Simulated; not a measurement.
**AlZnH₃NF: geometry optimisation**

The task: find the minimum of AlZnH₃NF nearest to the start.

Method: RKS r2SCAN-D4/def2-SVP; program: unnamed code.

## (1) The system as given

SMILES `[NH2][Zn][AlH][F]`, 7 atoms, charge 0, spin multiplicity 1.

Atoms are counted from 1 here; the program's logs count them from 0.

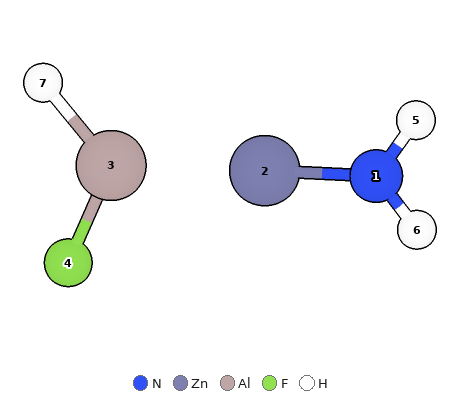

As it starts; colours as in the key; atoms are numbered from 1 in the order of the file.

As a file:

```xyz
7
charge 0, multiplicity 1
N     0.1682    1.8488   -1.1744
Zn    0.0305    0.3265   -0.1632
Al    0.0458   -1.7420    1.1269
F    -0.5498   -3.1186    0.3435
H     0.1590    2.7708   -0.7241
H    -0.3576    1.9289   -2.0521
H     0.5039   -2.0144    2.6435
```

## (2) Relaxation

input.yaml reads:

```yaml
crystal:
  periodic: [false, false, false]
  atoms:
    - { symbol: "N", position_ang: [0.168173, 1.848824, -1.174425] }
    - { symbol: Zn, position_ang: [0.030549, 0.326518, -0.163226] }
    - { symbol: Al, position_ang: [0.045835, -1.741993, 1.126855] }
    - { symbol: F, position_ang: [-0.549825, -3.118632, 0.343496] }
    - { symbol: H, position_ang: [0.159049, 2.770816, -0.724082] }
    - { symbol: H, position_ang: [-0.357631, 1.928924, -2.05209] }
    - { symbol: H, position_ang: [0.50386, -2.014437, 2.643481] }
basis:
  gaussian: { orbitals: def2-SVP }
hamiltonian:
  xc: r2scan
  dispersion: d4
output:
  forces: true
relax:
  f_tol: 0.003
  max_steps: 120
```

On the command line:

```bash
$ dft run input.yaml --threads 1 --pin off --max-ram 2560MiB --backend cpu --events-out ev --progress --plain --runs-dir out
```

What it wrote, shortened:

```text
Warning: RAYON_NUM_THREADS=1 ignored (pool sized by the plan → 1); use --threads N
[...]
Functional definition: r2SCAN
[...]
1045 factors; their error is unknown
[...]
mean field -59258.86246944 eV, -2177.7230286524 hartree, gradient 6.1e-5 eV, S^2 0.000000; 0 other end points of the search recorded, 0 dependent functions left out
[...]
reference -59258.86248404 eV, -2177.7230291886 hartree; 31, 31 occupied and 61, 61 virtual orbitals, 1045 factors
relax step   1: F+E_penalty+E_count = -59258.88636103 eV  Δ(F+E_penalty+E_count) = +0.000e0 eV  max|allowed force component| = 3.058e-1 eV/Å  Δτ_max = 0.0000 Å  (28 SCF iters, accepted)
[...]
relax step   3: F+E_penalty+E_count = -59258.89723041 eV  Δ(F+E_penalty+E_count) = -2.950e-3 eV  max|allowed force component| = 8.339e-2 eV/Å  Δτ_max = 0.0346 Å  (29 SCF iters, accepted)
[...]
relax step   5: F+E_penalty+E_count = -59258.90066448 eV  Δ(F+E_penalty+E_count) = -2.242e-3 eV  max|allowed force component| = 2.153e-1 eV/Å  Δτ_max = 0.0458 Å  (28 SCF iters, accepted)
[...]
relax step   7: F+E_penalty+E_count = -59258.90238868 eV  Δ(F+E_penalty+E_count) = -1.832e-4 eV  max|allowed force component| = 2.663e-2 eV/Å  Δτ_max = 0.0182 Å  (28 SCF iters, accepted)
[...]
relax step   8: F+E_penalty+E_count = -59258.90247346 eV  Δ(F+E_penalty+E_count) = -8.478e-5 eV  max|allowed force component| = 4.441e-3 eV/Å  Δτ_max = 0.0139 Å  (29 SCF iters, accepted)
[...]
relax step   9: F+E_penalty+E_count = -59258.90247652 eV  Δ(F+E_penalty+E_count) = -3.064e-6 eV  max|allowed force component| = 1.185e-3 eV/Å  Δτ_max = 0.0031 Å  (22 SCF iters, accepted)
1045 factors; their error is unknown
mean field -59258.87845591 eV, -2177.7236161442 hartree, gradient 2.5e-5 eV, S^2 0.000000; 1 other end points of the search recorded, 0 dependent functions left out
[...]
reference -59258.87847050 eV, -2177.7236166804 hartree; 31, 31 occupied and 61, 61 virtual orbitals, 1045 factors
Total energy: -59258.90249111 eV, -2177.7244994216 hartree
Atom 0 at    -0.000592     1.848127    -1.107420 Å, force     0.000377     0.000853     0.001185 eV/Å
Atom 1 at     0.011615     0.313309    -0.152119 Å, force    -0.000442    -0.000545    -0.001069 eV/Å
Atom 2 at     0.034913    -1.741127     1.121972 Å, force    -0.000036     0.000149     0.000944 eV/Å
Atom 3 at    -0.505098    -3.126074     0.342725 Å, force     0.000129     0.000308    -0.000312 eV/Å
Atom 4 at     0.283108     2.761303    -0.764321 Å, force     0.000004    -0.000091    -0.000390 eV/Å
Atom 5 at    -0.316787     1.941643    -2.068380 Å, force    -0.000117    -0.000435    -0.000273 eV/Å
Atom 6 at     0.492851    -1.997160     2.627552 Å, force     0.000084    -0.000240    -0.000085 eV/Å
Dipole moment:     0.069896     0.469550    -0.047960 e Å
```

Wall time 67 s (1 thread of Arm Neoverse V1, shared host); peak memory 0.17 GiB.

Energy and force along the way:

```
step  energy from step 1 (eV)  largest force component (eV/Å)
   1                   0.0000                          0.3058
   2                  -0.0079                          0.1953
   3                  -0.0109                          0.0834
   4                  -0.0121                          0.3045
   5                  -0.0143                          0.2153
   6                  -0.0158                          0.0501
   7                  -0.0160                          0.0266
   8                  -0.0161                          0.0044
   9                  -0.0161                          0.0012
```

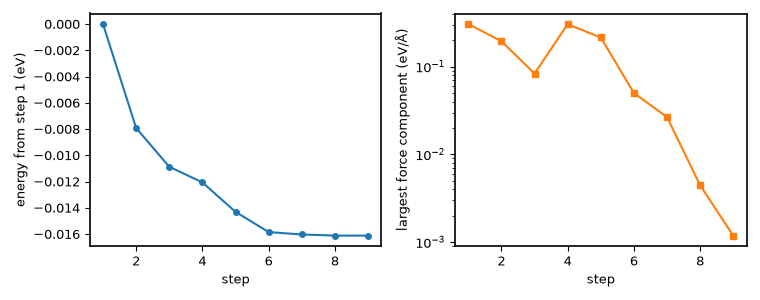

Energy and largest force along the relaxation.

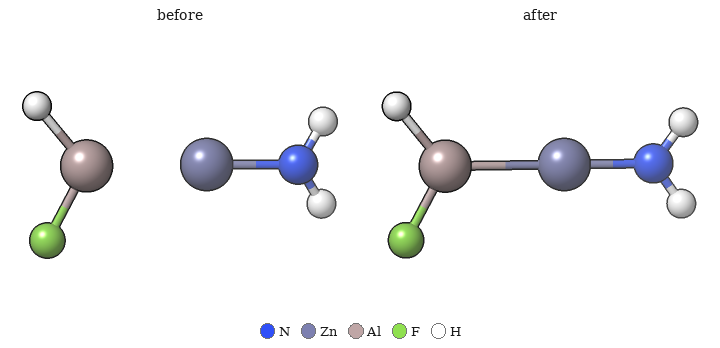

Before and after, at one scale.

Bonds that changed most:

```
   bond  before (Å)  after (Å)  change (Å)
 N1–Zn2       1.833      1.808      -0.025
Zn2–Al3       2.438      2.418      -0.020
 Al3–F4       1.692      1.678      -0.014
 Al3–H7       1.608      1.594      -0.013
  N1–H6       1.026      1.016      -0.010
  N1–H5       1.026      1.016      -0.010
```

## (3) Summary of results

```
             quantity      value
        energy gained  0.0161 eV
root mean square move    0.089 Å
        dipole moment     2.29 D
```

In words: Bond lengths: N1–Zn2 1.808 Å, N1–H5 1.016 Å, N1–H6 1.016 Å, Zn2–Al3 2.418 Å, Al3–F4 1.678 Å, Al3–H7 1.594 Å. Angles: Zn2–N1–H5 125.6°, Zn2–N1–H6 125.5°, H5–N1–H6 108.9°, N1–Zn2–Al3 179.8°, Zn2–Al3–F4 117.0°, Zn2–Al3–H7 129.6°, F4–Al3–H7 113.5°. No frequencies were computed here.
